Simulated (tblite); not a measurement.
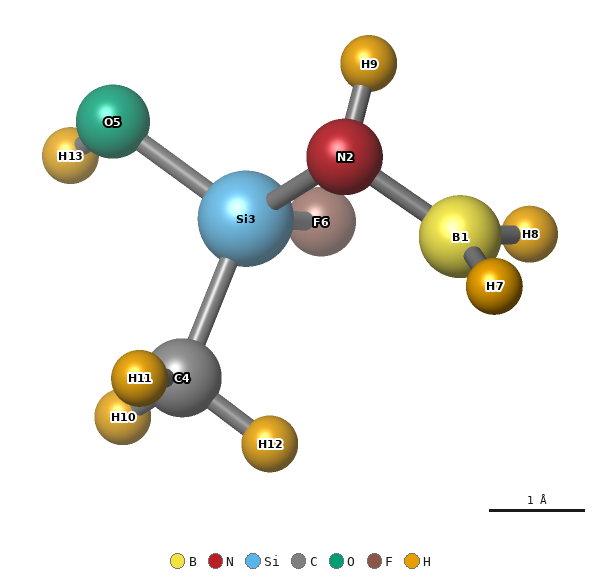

Fig. 1: The structure as given in the input (ball-and-stick view, seen at a tilt; atoms are numbered from 1 in the order of the input).

## Single-point calculation of CH7BFNOSi

System: CH7BFNOSi, SMILES BN[Si](C)(O)F.
Method: GFN1-xTB, R-SCC, GB solvent (tblite 0.8.0).

The geometry: force field.

## The input (script.py)
```python
import json
import numpy as np
from tblite.interface import Calculator

symbols = ["B", "N", "Si", "C", "O", "F", "H", "H", "H", "H", "H", "H", "H"]
numbers = np.array([5, 7, 14, 6, 8, 9, 1, 1, 1, 1, 1, 1, 1])
positions = np.array([  # bohr
    [-3.241636, 1.117206, -1.914104],
    [-0.559359, 1.936213, -1.963614],
    [0.883447, 0.595453, 0.738127],
    [1.151032, -2.909422, 0.483392],
    [3.992424, 1.684313, 0.924832],
    [-0.640617, 1.455467, 3.401129],
    [-4.143414, 0.072377, -3.647549],
    [-4.591279, 1.870451, -0.270042],
    [-0.468085, 3.935733, -1.679967],
    [2.006511, -3.737122, 2.194728],
    [2.005377, -3.473128, -1.222464],
    [-0.913116, -3.653030, 0.454101],
    [4.557264, 1.039916, 2.529587],
])

calculator = Calculator("GFN1-xTB", numbers, positions, charge=0, uhf=0)
calculator.add("gb-solvation", 20, "p16")
wfn = calculator.singlepoint()

print(f"Energy: {wfn.get('energy') * 2625.4996:.8f} kJ/mol")
eps = np.atleast_2d(wfn.get("orbital-energies")) * 27.211386
occ = np.atleast_2d(wfn.get("orbital-occupations"))
filled = occ.sum(axis=0) if eps.shape[0] == 1 else occ[0]
homo = np.nonzero(filled > 0.5)[0].max()
print("  MO   occupation   energy/eV")
for i in range(max(0, homo - 4), min(eps.shape[1], homo + 5)):
    print(f"{i + 1:4d} {filled[i]:10.4f} {eps[0, i]:12.4f}")
mu = wfn.get("dipole") * 2.541746
print(f"dipole: {np.linalg.norm(mu):.4f} D, components " + " ".join(f"{c:.4f}" for c in mu))
q = wfn.get("charges")
print("Charges:", " ".join(f"{s}{i + 1}={c:+.4f}" for i, (s, c) in enumerate(zip(symbols, q))))
out = {k: np.asarray(wfn.get(k)).tolist() for k in ("energy", "gradient", "charges", "dipole", "orbital-energies", "orbital-occupations")}
out.update(symbols=symbols, positions=(positions * 0.529177210903).tolist())
json.dump(out, open("results.json", "w"))
```

Command:
```bash
python script.py
```

## Log
```
------------------------------------------------------------
  cycle        total energy    energy error   density error
------------------------------------------------------------
      1     -22.05315818682  -2.2201170E+01   6.5574680E-01
      2     -22.28668632903  -2.3352814E-01   3.3869649E-01
      3     -22.27979636274   6.8899663E-03   1.3629998E-01
      4     -22.29404172486  -1.4245362E-02   4.9405356E-02
      5     -22.30185291591  -7.8111911E-03   1.6206154E-02
      6     -22.30323652898  -1.3836131E-03   5.0965160E-03
      7     -22.30334466320  -1.0813422E-04   9.0841802E-04
      8     -22.30334763540  -2.9721958E-06   3.1314746E-04
      9     -22.30334802578  -3.9038591E-07   1.9983920E-05
------------------------------------------------------------

 total:                                   0.019 sec
Energy: -58557.43132036 kJ/mol
  MO   occupation   energy/eV
  14     2.0000     -13.3459
  15     2.0000     -12.8605
  16     2.0000     -12.4789
  17     2.0000     -11.9158
  18     2.0000     -10.6662
  19     0.0000      -7.1065
  20     0.0000      -3.9999
  21     0.0000      -3.2133
  22     0.0000      -2.9679
dipole: 1.8357 D, components -0.0522 -1.2350 1.3571
Charges: B1=+0.3380 N2=-0.4450 Si3=+0.5686 C4=-0.1417 O5=-0.5592 F6=-0.2930 H7=-0.0977 H8=-0.0981 H9=+0.2225 H10=+0.0443 H11=+0.0532 H12=+0.0367 H13=+0.3715
```

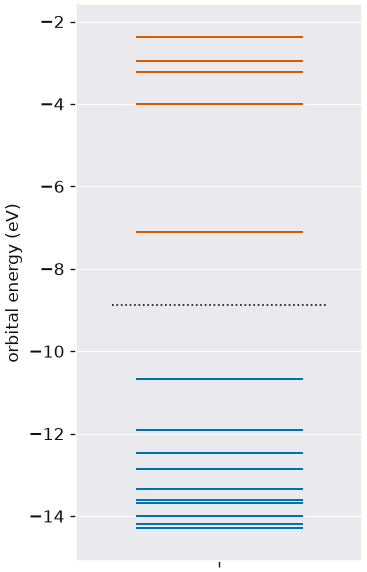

Fig. 2: Orbital energies near the frontier; the dotted line parts filled from empty levels, and levels within 0.02 eV of each other stand side by side. Highest filled −10.67 eV, lowest empty −7.11 eV, 3.56 eV apart.

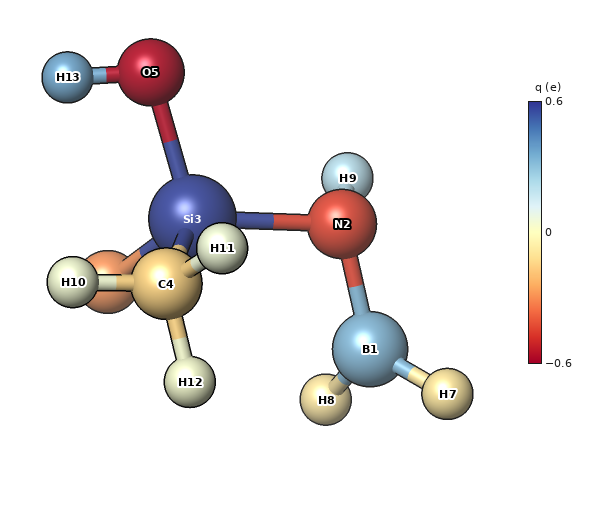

Fig. 3: Mulliken charges, as the colour of each atom (ball-and-stick view, seen at a tilt; atoms are numbered from 1 in the order of the input). By element: B +0.34, N −0.44, Si +0.57, C −0.14, O −0.56, F −0.29 and H −0.10 to +0.37 e.

## Summary

```csv
quantity,value
outcome,converged
total energy,−22.303348 hartree
basis functions,43
largest force,3.213 eV/Å
HOMO,−10.67 eV
LUMO,−7.11 eV
dipole moment,1.84 D
hardware,"1 thread of Intel Xeon @ 2.50GHz (Skylake/Cascade Lake), 189 GiB of memory available, shared host"
peak memory,0.069 GiB
```

Settings chosen away from the usual ones: epsilon.

The tblite run behind this (13 atoms in its input) took 0.37 s of wall time on one thread of Intel Xeon at 2.5 GHz (Skylake/Cascade Lake). The machine was shared with other jobs, which can slow a run.
